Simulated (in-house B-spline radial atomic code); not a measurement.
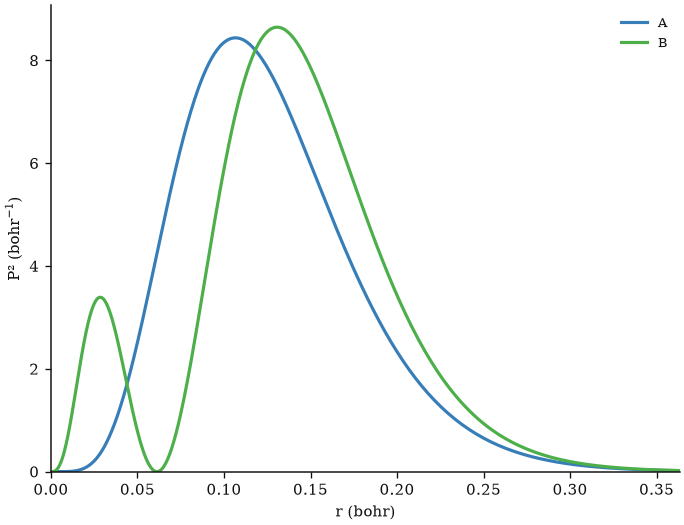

The americium ion Am⁶⁸⁺ in the configuration [Ar] 3d9 (high spin). The calculation used an in-house B-spline radial code at this level: scalar-relativistic (spin-free one-electron X2C) BHandHLYP, spin-polarised, spherical density, exact exchange averaged over the configuration, Fermi nucleus, basis-set limit. Radial functions and radii carry no picture-change correction.

```
Z = 95
electrons = 27.0
configuration = [Ar] 3d9
hamiltonian = x2c
method = bhandhlyp
spin_polarised = True
nucleus = fermi
rms_radius = 5.9048
mass_number = 243
atomic_mass = 243.061379889
speed_of_light = 137.035999084
exact_exchange = averaged over the configuration
```

The run was one of a batch (task.json lists them), launched with:
```bash
python run_scf.py task.json out
```

The plot shows the radial probability densities P² of 3p up and 3d up.

Q: Which curve belongs to which orbital?

Answer: A is 3d up; B is 3p up. 3d up: outer maximum at 0.107 bohr, ⟨r⟩ = 0.127 bohr, 0 nodes, eigenvalue −8281 eV; 3p up: outer maximum at 0.131 bohr, ⟨r⟩ = 0.140 bohr, 1 node, eigenvalue −9249 eV.

Timing: the run behind this took 0.56 s (wall time) on one thread (processor not recorded).
